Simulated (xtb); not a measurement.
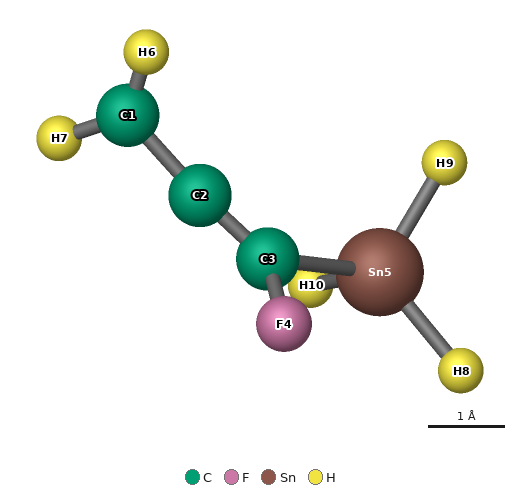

Fig. 1: The input geometry (ball-and-stick view, seen at an oblique angle; atoms are numbered from 1 in the order of the input). Sticks mark near contacts.

Geometry relaxation, with input and output: C3H5FSn (part 1 of 4)

- system: C3H5FSn
- method: GFN2-xTB (xtb 6.7.1)

## What the program printed
```
* xtb version 6.7.1
   ID    Z sym.   atoms
    1    6 C      1-3
    2    9 F      4
    3   50 Sn     5
    4    1 H      6-10

           -------------------------------------------------
          |                Calculation Setup                |
           -------------------------------------------------

          program call               : xtb geom.xyz --gfn2 --chrg 0 -o extreme
          coordinate file            : geom.xyz
          omp threads                :                     1

           -------------------------------------------------
          |                 G F N 2 - x T B                 |
           -------------------------------------------------

      * Hamiltonian:
        H0-scaling (s, p, d)           1.850000    2.230000    2.230000
        zeta-weighting                 0.500000
      * Dispersion:
        s8                             2.700000
        a1                             0.520000
        a2                             5.000000
        s9                             5.000000
      * Repulsion:
        kExp                           1.500000    1.000000
        rExp                           1.000000
      * Coulomb:
        alpha                          2.000000
        third order                    shell-resolved
        anisotropic                    true
        a3                             3.000000
        a5                             4.000000
        cn-shift                       1.200000
        cn-exp                         4.000000
        max-rad                        5.000000

          ...................................................
          :                      SETUP                      :
          :.................................................:
          :  # basis functions                  31          :
          :  # atomic orbitals                  30          :
          :  # shells                           16          :
          :  # electrons                        28          :
          :  max. iterations                   250          :
          :  Hamiltonian                  GFN2-xTB          :
          :  restarted?                      false          :
          :  GBSA solvation                  false          :
          :  PC potential                    false          :
          :  electronic temp.          300.0000000     K    :
          :  accuracy                    1.0000000          :
          :  -> integral cutoff          0.2500000E+02      :
          :  -> integral neglect         0.1000000E-07      :
          :  -> SCF convergence          0.1000000E-05 Eh   :
          :  -> wf. convergence          0.1000000E-03 e    :
          :  Broyden damping             0.4000000          :
          :  net charge                          0          :
          :  unpaired electrons                  0          :
          ...................................................

 iter      E             dE          RMSdq      gap      omega  full diag
   1    -15.6988603 -0.156989E+02  0.567E+00    3.17       0.0  T
   2    -15.7697205 -0.708602E-01  0.989E+00    3.61       1.0  T
   3    -15.8352294 -0.655089E-01  0.729E+00    3.58       1.0  T
   4    -15.8526365 -0.174070E-01  0.179E+00    3.55       1.0  T
   5    -15.8615362 -0.889974E-02  0.327E-01    3.54       1.0  T
   6    -15.8626218 -0.108561E-02  0.129E-01    3.53       1.0  T
   7    -15.8626889 -0.670679E-04  0.737E-02    3.53       1.0  T
   8    -15.8627025 -0.136662E-04  0.343E-02    3.53       1.0  T
   9    -15.8627035 -0.974661E-06  0.630E-03    3.53       5.0  T
  10    -15.8627035 -0.167879E-07  0.197E-03    3.53      16.1  T
  11    -15.8627035 -0.113058E-07  0.156E-03    3.53      20.2  T
  12    -15.8627035 -0.130724E-08  0.364E-04    3.53      86.8  T
  13    -15.8627035 -0.143267E-09  0.138E-04    3.53     229.8  T

   *** convergence criteria satisfied after 13 iterations ***

         #    Occupation            Energy/Eh            Energy/eV
      -------------------------------------------------------------
         1        2.0000           -0.8296080             -22.5748
       ...           ...                  ...                  ...
         8        2.0000           -0.5089109             -13.8482
         9        2.0000           -0.4972433             -13.5307
        10        2.0000           -0.4582387             -12.4693
        11        2.0000           -0.4540688             -12.3558
        12        2.0000           -0.4401809             -11.9779
        13        2.0000           -0.4114401             -11.1959
        14        2.0000           -0.3938166             -10.7163 (HOMO)
        15                         -0.2639538              -7.1825 (LUMO)
        16                         -0.2025402              -5.5114
        17                         -0.1665625              -4.5324
        18                         -0.1498268              -4.0770
        19                         -0.1405884              -3.8256
       ...                                ...                  ...
        30                          1.1268169              30.6622
      -------------------------------------------------------------
                  HL-Gap            0.1298627 Eh            3.5337 eV
             Fermi-level           -0.3288852 Eh           -8.9494 eV

 SCC (total)                   0 d,  0 h,  0 min,  0.009 sec
 SCC setup                      ...        0 min,  0.000 sec (  1.938%)
 Dispersion                     ...        0 min,  0.000 sec (  0.954%)
 classical contributions        ...        0 min,  0.000 sec (  0.349%)
 integral evaluation            ...        0 min,  0.002 sec ( 19.826%)
 iterations                     ...        0 min,  0.005 sec ( 50.708%)
 molecular gradient             ...        0 min,  0.002 sec ( 24.540%)
 printout                       ...        0 min,  0.000 sec (  1.441%)

         :::::::::::::::::::::::::::::::::::::::::::::::::::::
         ::                     SUMMARY                     ::
         :::::::::::::::::::::::::::::::::::::::::::::::::::::
         :: total energy             -15.635477069512 Eh    ::
         :: gradient norm              0.381955727811 Eh/a0 ::
         :: HOMO-LUMO gap              3.533745250921 eV    ::
         ::.................................................::
         :: SCC energy               -15.862698046693 Eh    ::
         :: -> isotropic ES            0.011443897659 Eh    ::
         :: -> anisotropic ES          0.000115911837 Eh    ::
         :: -> anisotropic XC          0.002784380141 Eh    ::
         :: -> dispersion             -0.005603681170 Eh    ::
         :: repulsion energy           0.227220977180 Eh    ::
         :: add. restraining           0.000000000000 Eh    ::
         :: total charge              -0.000000000000 e     ::
         :::::::::::::::::::::::::::::::::::::::::::::::::::::

      -----------------------------------------------------------
     |                   =====================                   |
     |                        A N C O P T                        |
     |                   =====================                   |
     |               Approximate Normal Coordinate               |
     |                Rational Function Optimizer                |
      -----------------------------------------------------------
      -----------------------------------------------------------
     |                   =====================                   |
     |                        A N C O P T                        |
     |                   =====================                   |
     |               Approximate Normal Coordinate               |
     |                Rational Function Optimizer                |
      -----------------------------------------------------------

          ...................................................
          :                      SETUP                      :
          :.................................................:
          :   optimization level           extreme          :
          :   max. optcycles                   200          :
          :   ANC micro-cycles                  20          :
          :   degrees of freedom                24          :
          :.................................................:
          :   RF solver                   davidson          :
          :   write xtbopt.log                true          :
          :   linear?                        false          :
          :   energy convergence         0.5000000E-07 Eh   :
          :   grad. convergence          0.5000000E-04 Eh/α :
          :   maxmium RF displ.          1.0000000          :
          :   Hlow (freq-cutoff)         0.1000000E-01      :
          :   Hmax (freq-cutoff)         5.0000000          :
          :   S6 in model hess.         20.0000000          :
          ...................................................

generating ANC from exact Hessian ...
Using Lindh-Hessian (1995)
 Shifting diagonal of input Hessian by    9.6083534265099871E-003
 Lowest  eigenvalues of input Hessian
    0.000000    0.000000    0.000000    0.000000    0.000000    0.000000
    0.010000    0.010452    0.010500    0.010681    0.011392    0.011815
    0.011979    0.012657    0.013568    0.021593    0.023192    0.066512
 Highest eigenvalues
    0.421369    0.660199    1.173815    1.592046    1.726171    2.444760

........................................................................
.............................. CYCLE    1 ..............................
........................................................................

 iter      E             dE          RMSdq      gap      omega  full diag
   1    -15.8627035 -0.158627E+02  0.203E-05    3.53       0.0  T
   2    -15.8627035 -0.174083E-12  0.105E-05    3.53    3024.8  T
   3    -15.8627035  0.444089E-13  0.111E-05    3.53    2860.0  T
     SCC iter.                  ...        0 min,  0.002 sec
     gradient                   ...        0 min,  0.002 sec
 * total energy  :   -15.6354771 Eh     change       -0.6497913E-11 Eh
   gradient norm :     0.3819556 Eh/α   predicted     0.0000000E+00 (-100.00%)
   displ. norm   :     0.2781526 α      lambda       -0.7749329E-01
   maximum displ.:     0.1519563 α      in ANC's #23, #10, #24, ...

........................................................................
.............................. CYCLE    2 ..............................
........................................................................

 iter      E             dE          RMSdq      gap      omega  full diag
   1    -15.8613265 -0.158613E+02  0.999E-01    4.34       0.0  T
   2    -15.8619228 -0.596270E-03  0.763E-01    4.19       1.0  T
   3    -15.8632509 -0.132805E-02  0.373E-01    4.30       1.0  T
   4    -15.8636256 -0.374753E-03  0.139E-01    4.26       1.0  T
   5    -15.8636439 -0.182686E-04  0.318E-02    4.27       1.0  T
   6    -15.8636464 -0.254265E-05  0.148E-02    4.27       2.1  T
   7    -15.8636465 -0.106226E-06  0.112E-02    4.27       2.8  T
   8    -15.8636467 -0.117233E-06  0.930E-03    4.27       3.4  T
   9    -15.8636467 -0.987047E-07  0.264E-03    4.27      12.0  T
  10    -15.8636468 -0.329356E-08  0.341E-04    4.27      92.8  T
  11    -15.8636468 -0.920490E-10  0.323E-05    4.27     978.4  T
     SCC iter.                  ...        0 min,  0.005 sec
     gradient                   ...        0 min,  0.004 sec
 * total energy  :   -15.6802224 Eh     change       -0.4474535E-01 Eh
   gradient norm :     0.0828511 Eh/α   predicted    -0.4174443E-01 (  -6.71%)
   displ. norm   :     0.2830788 α      lambda       -0.7430641E-02
   maximum displ.:     0.1534513 α      in ANC's #11, #3, #4, ...

........................................................................
.............................. CYCLE    3 ..............................
........................................................................

 iter      E             dE          RMSdq      gap      omega  full diag
   1    -15.8715799 -0.158716E+02  0.105E+00    4.59       0.0  T
   2    -15.8717531 -0.173248E-03  0.629E-01    4.54       1.0  T
   3    -15.8712055  0.547602E-03  0.327E-01    4.60       1.0  T
   4    -15.8718317 -0.626205E-03  0.107E-01    4.55       1.0  T
   5    -15.8718980 -0.663043E-04  0.422E-02    4.56       1.0  T
   6    -15.8719006 -0.256339E-05  0.166E-02    4.56       1.9  T
   7    -15.8719005  0.510101E-07  0.619E-03    4.56       5.1  T
   8    -15.8719006 -0.530728E-07  0.521E-03    4.56       6.1  T
   9    -15.8719006 -0.356425E-07  0.188E-03    4.56      16.9  T
  10    -15.8719006 -0.174884E-08  0.442E-04    4.56      71.5  T
  11    -15.8719006 -0.123096E-09  0.482E-05    4.56     655.6  T
     SCC iter.                  ...        0 min,  0.006 sec
     gradient                   ...        0 min,  0.004 sec
 * total energy  :   -15.6836781 Eh     change       -0.3455675E-02 Eh
   gradient norm :     0.0198831 Eh/α   predicted    -0.4013043E-02 (  16.13%)
   displ. norm   :     0.1759634 α      lambda       -0.1510099E-02
   maximum displ.:     0.1063199 α      in ANC's #5, #10, #11, ...

........................................................................
.............................. CYCLE    4 ..............................
........................................................................

 iter      E             dE          RMSdq      gap      omega  full diag
   1    -15.8719970 -0.158720E+02  0.518E-01    4.60       0.0  T
   2    -15.8720676 -0.705704E-04  0.294E-01    4.55       1.0  T
   3    -15.8720914 -0.238296E-04  0.199E-01    4.58       1.0  T
   4    -15.8721342 -0.427944E-04  0.720E-02    4.55       1.0  T
   5    -15.8721589 -0.247074E-04  0.196E-02    4.56       1.6  T
   6    -15.8721599 -0.977397E-06  0.941E-03    4.56       3.4  T
   7    -15.8721601 -0.146377E-06  0.546E-03    4.56       5.8  T
   8    -15.8721601 -0.216478E-07  0.287E-03    4.56      11.0  T
   9    -15.8721601 -0.141004E-07  0.691E-04    4.56      45.8  T
  10    -15.8721601 -0.254376E-09  0.133E-04    4.56     238.0  T
     SCC iter.                  ...        0 min,  0.005 sec
     gradient                   ...        0 min,  0.004 sec
 * total energy  :   -15.6843320 Eh     change       -0.6538778E-03 Eh
   gradient norm :     0.0145597 Eh/α   predicted    -0.7784286E-03 (  19.05%)
   displ. norm   :     0.1881839 α      lambda       -0.1244644E-02
   maximum displ.:     0.1287668 α      in ANC's #10, #11, #3, ...

........................................................................
.............................. CYCLE    5 ..............................
........................................................................

 iter      E             dE          RMSdq      gap      omega  full diag
   1    -15.8644962 -0.158645E+02  0.513E-01    4.51       0.0  T
   2    -15.8645124 -0.162315E-04  0.303E-01    4.52       1.0  T
   3    -15.8644672  0.452083E-04  0.101E-01    4.50       1.0  T
   4    -15.8645186 -0.514254E-04  0.233E-02    4.52       1.4  T
   5    -15.8645223 -0.366354E-05  0.110E-02    4.51       2.9  T
   6    -15.8645226 -0.257266E-06  0.405E-03    4.51       7.8  T
   7    -15.8645226 -0.174727E-07  0.129E-03    4.51      24.6  T
   8    -15.8645226  0.362071E-09  0.703E-04    4.51      45.0  T
   9    -15.8645226 -0.167436E-08  0.501E-04    4.51      63.2  T
     SCC iter.                  ...        0 min,  0.005 sec
     gradient                   ...        0 min,  0.004 sec
 * total energy  :   -15.6840702 Eh     change        0.2618141E-03 Eh
   gradient norm :     0.0201960 Eh/α   predicted    -0.6443602E-03 (-346.11%)
   displ. norm   :     0.1392601 α      lambda       -0.1367687E-02
   maximum displ.:     0.0862606 α      in ANC's #10, #5, #11, ...

........................................................................
.............................. CYCLE    6 ..............................
........................................................................

 iter      E             dE          RMSdq      gap      omega  full diag
   1    -15.8698914 -0.158699E+02  0.442E-01    4.55       0.0  T
   2    -15.8699261 -0.347335E-04  0.239E-01    4.55       1.0  T
   3    -15.8699127  0.134135E-04  0.140E-01    4.55       1.0  T
   4    -15.8699328 -0.201291E-04  0.347E-02    4.56       1.0  T
   5    -15.8699369 -0.414045E-05  0.858E-03    4.55       3.7  T
   6    -15.8699373 -0.321388E-06  0.614E-03    4.55       5.2  T
   7    -15.8699373 -0.745115E-07  0.313E-03    4.55      10.1  T
   8    -15.8699373  0.286423E-09  0.188E-03    4.55      16.8  T
   9    -15.8699373 -0.840091E-08  0.485E-04    4.55      65.1  T
  10    -15.8699373 -0.131735E-09  0.869E-05    4.55     364.1  T
     SCC iter.                  ...        0 min,  0.003 sec
     gradient                   ...        0 min,  0.002 sec
 * total energy  :   -15.6847099 Eh     change       -0.6397740E-03 Eh
   gradient norm :     0.0056113 Eh/α   predicted    -0.6971033E-03 (   8.96%)
   displ. norm   :     0.1056997 α      lambda       -0.2104305E-03
   maximum displ.:     0.0796630 α      in ANC's #4, #6, #8, ...

........................................................................
.............................. CYCLE    7 ..............................
........................................................................
```

The xtb run behind this (10 atoms in its input) took 0.29 s on one thread of Intel Xeon at 2.5 GHz (Skylake/Cascade Lake). The command was `xtb geom.xyz --gfn2 --chrg 0 -o extreme > run.log 2> xtb.err`. The host was shared, so the time is rough.
